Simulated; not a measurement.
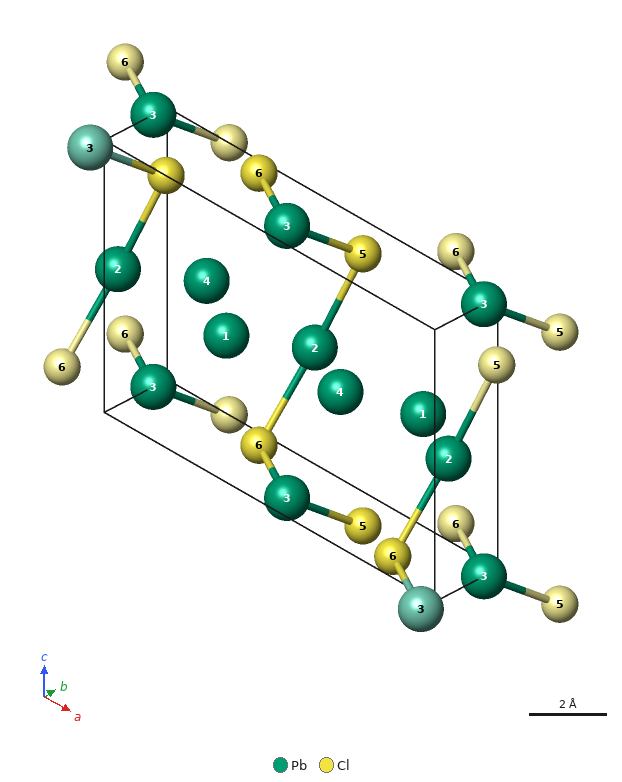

Figure 1. The structure as given in the input (ball-and-stick view of the cell 2 times as large as that of the calculation, set on its symmetry axes, seen slightly off an axis; neighbours outside the cell are drawn fainter; atoms are numbered from 1 in the order of the input).

## Single-point calculation of Pb₂Cl

- system: Pb₂Cl (6 atoms in the cell)
- method: DFT PBE, scalar-relativistic, plane waves, PAW, no spin polarisation

The structure was made by swapping elements on the sites of another compound; it need not be a known phase. It belongs to a series of runs on one base structure; here: the structure that the rattled cubic Laves (C15) type (Fd-3m, No. 227) fell into. Figures and captions count atoms from 1; the log counts them from 0 in places.

The input:
```yaml
crystal:
  lattice:
    - [5.0457403459, -2.9465232292, 0.0]
    - [5.0457403459, 2.9465232292, 0.0]
    - [-3.2797781333, 0.0, 6.3807776201]
  atoms:
    - { symbol: Pb, position: [0.107290887, 0.5476138042, 0.4831893889] }
    - { symbol: Pb, position: [0.7826416979, 0.2173583021, 0.5] }
    - { symbol: Pb, position: [0.2217233658, 0.7782766342, 0.0] }
    - { symbol: Pb, position: [0.4523861958, 0.892709113, 0.5168106111] }
    - { symbol: Cl, position: [0.0002034883, 0.3143209216, 0.961291696] }
    - { symbol: Cl, position: [0.6856790784, 0.9997965117, 0.038708304] }
basis:
  ecutwfc: 420
kpoints:
  mp_grid: { grid: [4, 4, 4] }
hamiltonian:
  xc: pbe
scf:
  occupations: { method: gaussian, width: 0.1 }
  lower_state_search: "off"
output:
  forces: true
  stress: true
  eigenvalues: true
```

Machine: 1 thread of Intel Xeon (Granite Rapids), 192 GiB of memory available, shared host.

Launch command:
```bash
dft run input.yaml --threads 1 --pin off --max-ram 2560MiB --backend cpu --events-out ev --progress --plain --runs-dir out
```

Log:
```
Engine: dft, x86_64-unknown-linux-gnu
Pseudopotentials: kind: paw
Pseudopotential: Pb, paw, valence charge 14, recommended cutoff 420 eV (normal), Pb.paw
Pseudopotential: Cl, paw, valence charge 7, recommended cutoff 420 eV (normal), Cl.paw
Functional definition: PBE
  parameter kappa = 0.804
  parameter beta = 0.06672455060314922
  exchange = pbe_x(kappa = kappa, mu = beta*pi^2/3)
  correlation = pbe_c(beta = beta)
Crystal: 6 atoms, lattice volume = 189.731 Å³
Basis set: ecut = 420 eV, 3687 PW (Γ), exchange–correlation on 80×80×96 points (8 copies of the dense FFT grid, shifted against one another)
Bands: 42, of which v1, the nominal top of the filled ones, is band 35 counted from 1 (34 counted from 0)
Symmetry: 2 space group operations
Space group: C2 (ITA 5), of the structure as read, at distance tolerance 5.7e-5 Å
k-points: 24 of 64 (time reversal used)
Non-local potential: Pb, projectors of the file, l = 0: 2, l = 1: 2, l = 2: 2, l = 3: 2
Non-local potential: Cl, projectors of the file, l = 0: 2, l = 1: 2, l = 2: 2
PAW form: soft (Blöchl's): semilocal exchange-correlation on the pseudo side does not see the compensation charge
PAW one-centre angular grid: Pb, 590 points (default); XC on 64 Gauss nodes
PAW one-centre angular grid: Cl, 110 points (default); XC on 64 Gauss nodes
Initial density: superposition of atomic densities (neutral atoms: chi_scale 0, normalization atom), corrected by the library's trained network
Initial wavefunctions: pseudopotential atomic-orbital guess
Functional: x = pbe(κ = 0.804, μ = 0.2195149727645171), c = pbe(β = 0.06672455060314922)
SCF iter   1: F=—  HF=-49787.426157 eV  |F-HF|=—  |Δ(HF+E_count)|=         —  Δρ=2.32e-3  dr2=4.58e-2  ethr=1.77e-3  ⟨swp⟩=9.5  Hψ=5001  notcnv=0
preconditioner: auto → Kerker (q_TF=auto, 2.311 Å⁻¹)  [metal: Δε(μ)=0.042 eV  Ē_g=14.660 eV  σ=0.100 eV  W_gap=0.23  n_scr=34 (ndim 8)  ℏωp=22.6 eV  f_vac=0.010  D(μ)=1.45/eV (n_scr^D=2)]
SCF iter   2: F=—  HF=-49787.419377 eV  |F-HF|=—  |Δ(HF+E_count)|=   6.78e-3  Δρ=1.61e-3  dr2=2.75e-2  ethr=6.54e-5  ⟨swp⟩=1.0  Hψ=1201  notcnv=0
SCF iter   3: F=—  HF=-49787.410597 eV  |F-HF|=—  |Δ(HF+E_count)|=   8.78e-3  Δρ=5.92e-4  dr2=3.76e-3  ethr=3.93e-5  ⟨swp⟩=2.0  Hψ=1207  notcnv=0
SCF iter   4: F=—  HF=-49787.409402 eV  |F-HF|=—  |Δ(HF+E_count)|=   1.20e-3  Δρ=2.73e-4  dr2=7.08e-4  ethr=5.37e-6  ⟨swp⟩=2.0  Hψ=1236  notcnv=0
SCF iter   5: F=—  HF=-49787.409208 eV  |F-HF|=—  |Δ(HF+E_count)|=   1.93e-4  Δρ=1.23e-4  dr2=1.10e-4  ethr=1.01e-6  ⟨swp⟩=2.0  Hψ=1207  notcnv=0
SCF iter   6: F=—  HF=-49787.409191 eV  |F-HF|=—  |Δ(HF+E_count)|=   1.70e-5  Δρ=4.44e-5  dr2=9.32e-6  ethr=1.57e-7  ⟨swp⟩=2.0  Hψ=1256  notcnv=0
SCF iter   7: F=—  HF=-49787.409191 eV  |F-HF|=—  |Δ(HF+E_count)|=   2.87e-7  Δρ=1.66e-5  dr2=1.15e-6  ethr=1.33e-8  ⟨swp⟩=2.0  Hψ=1363  notcnv=0
SCF iter   8: F=—  HF=-49787.409191 eV  |F-HF|=—  |Δ(HF+E_count)|=   4.34e-7  Δρ=7.01e-6  dr2=1.51e-7  ethr=1.65e-9  ⟨swp⟩=2.0  Hψ=1811  notcnv=0
SCF iter   9: F=-49787.409191 eV  HF=-49787.409191 eV  |F-HF|=8.66e-10  |Δ(HF+E_count)|=   2.95e-8  Δρ=2.26e-6  dr2=2.46e-8  ethr=1.43e-10  ⟨swp⟩=10.1  Hψ=4088  notcnv=0
SCF 1 converged in 9 iterations: F = -49787.409191 eV  dr2 = 2.46e-8
  greatest PAW one-centre occupation: 0.981 electrons in one spin orbital (limit 2), on the Pb atom at site 2 (counted from 0), in its partial waves of l = 2
SCF converged after 9 iterations
Free energy (F): -49787.409191 eV
Harris-Foulkes:  -49787.409191 eV  (|F-HF|=8.66e-10)
Internal energy: -49787.402129 eV  (E = F + TS)
E sigma→0 (E₀):  -49787.405660 eV
Entropy (-TS):   -0.007062 eV (-1.177 meV/atom)
Fermi energy:    7.766619 eV
--- Per-component energies (eV) ---
  E_band       = -329.834637
  E_kinetic    = 1472.570758
  E_local      = -5306.982840  (includes V_loc(G=0)·N_el)
  E_nonlocal   = 1455.704232
  E_hartree    = 2074.875066
  E_xc         = -1095.384484
  E_vxc        = -771.092054  (∫ρ·V_xc dr)
  E_paw        = -42939.122021  (= ΣΔE_a)
  E_vpaw       = -1329.783178  (= ΣTr[D̂ρ^β])
  E_aug_tail   = 0.000378  (compensation charges beyond the density's cutoff)
  E_ewald      = -5449.063219
  E_smearing   = -0.007062  (= −TS)
  E_closure    = -0.000000  (closes the sum)
  Σ components = -49787.409191   (vs F -49787.409191, Δ=0.00e0)
--- Forces (eV/Å), atoms counted from 1 ---
  atom   1  Pb     0.01897269     0.00249817     0.00973167
  atom   2  Pb     0.00000000    -0.00252458    -0.00000000
  atom   3  Pb    -0.00000000     0.01227181     0.00000000
  atom   4  Pb    -0.01897269     0.00249817    -0.00973167
  atom   5  Cl    -0.01743116    -0.00739351    -0.00110563
  atom   6  Cl     0.01743116    -0.00739351     0.00110563
  max |Σ_I F_I| component: 4.34e-5 eV/Å
--- Stress (GPa, compression-positive) ---
       -0.134245       0.000000       0.008842
        0.000000      -0.135231       0.000000
        0.008842       0.000000       0.001422
  P = ⅓ Tr σ = -0.0894 GPa (-0.894 kbar)
--- Band table (eV; the first three rows and the last of 24) ---
  k-point 0: bands = ["-9.8294", "-9.7664", "-9.7040", "-9.6622", "-9.6538", "-9.6468", "-9.5470", "-9.5424", "-9.5373", "-9.5294", "-9.3469", "-9.3450", "-9.3412", "-9.3407", "-9.3021", "-9.2774", "-9.2714", "-9.2492", "-9.2408", "-9.2407", "-7.9387", "-7.3471", "-2.8024", "-0.5037", "0.8932", "0.9059", "2.6488", "3.1035", "3.2929", "4.3719", "4.5807", "4.7527", "6.3498", "6.4371", "6.4628", "6.5968", "6.7250", "9.8822", "9.9215", "10.3750", "10.4292", "12.4632"]
  k-point 1: bands = ["-9.8319", "-9.7661", "-9.7054", "-9.6615", "-9.6514", "-9.6417", "-9.5471", "-9.5436", "-9.5385", "-9.5301", "-9.3475", "-9.3458", "-9.3362", "-9.3356", "-9.3311", "-9.2777", "-9.2712", "-9.2448", "-9.2425", "-9.2189", "-7.9477", "-7.3329", "-2.8706", "-0.6192", "0.7242", "1.2258", "3.0470", "3.1335", "3.3290", "4.3327", "4.4337", "4.6564", "6.3479", "6.3912", "6.5029", "6.5830", "6.7540", "9.4382", "10.0583", "10.1335", "10.5293", "12.5727"]
  k-point 2: bands = ["-9.8340", "-9.7659", "-9.7072", "-9.6625", "-9.6510", "-9.6321", "-9.5473", "-9.5449", "-9.5396", "-9.5307", "-9.3552", "-9.3474", "-9.3456", "-9.3307", "-9.3303", "-9.2777", "-9.2710", "-9.2468", "-9.2444", "-9.1986", "-7.9564", "-7.3192", "-2.9381", "-0.7259", "0.8683", "1.2083", "3.0772", "3.2021", "3.8245", "4.1251", "4.4136", "4.5952", "6.3760", "6.4260", "6.5578", "6.5648", "7.0546", "7.6894", "10.3865", "10.3882", "11.6028", "12.1294"]
  k-point 23: bands = ["-9.8234", "-9.7757", "-9.6884", "-9.6652", "-9.6624", "-9.6428", "-9.5950", "-9.5761", "-9.5523", "-9.5352", "-9.4282", "-9.3526", "-9.3193", "-9.3132", "-9.3081", "-9.2758", "-9.2522", "-9.2328", "-9.1955", "-9.1398", "-7.6968", "-7.5881", "-1.8630", "-1.3633", "-0.4169", "0.1736", "3.1395", "3.4894", "3.7959", "4.4329", "4.4546", "4.6417", "5.0825", "6.6218", "8.4137", "8.7483", "9.3277", "9.7494", "9.8107", "9.9297", "11.2034", "11.3683"]
```

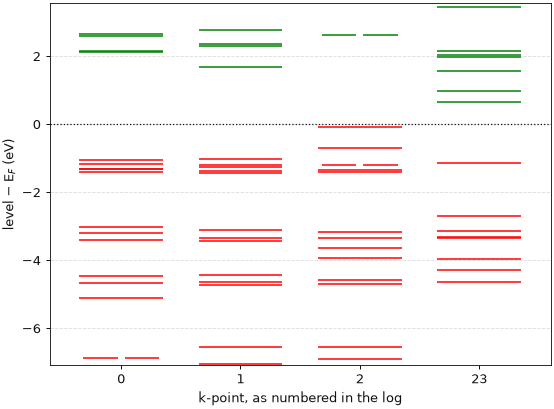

Figure 2. Kohn–Sham levels near the Fermi level (dotted) at the few k-points that the log prints; levels within 0.02 eV of each other stand side by side. The system is metallic on the full mesh.

Summary:

| quantity | value |
| --- | --- |
| outcome | converged |
| space group (tolerance 0.01 Å) | C2 (5) |
| electrons treated | 70 |
| free energy | −49787.4092 eV |
| Fermi energy | 7.767 eV |
| gap on the k-point mesh | none (metallic) |
| pressure | −0.09 GPa |
| largest force (length of the vector) | 0.021 eV/Å |
| wall time | 9.6 s |
| peak memory | 0.49 GiB |

Spin–orbit coupling is left out, which matters for Pb.
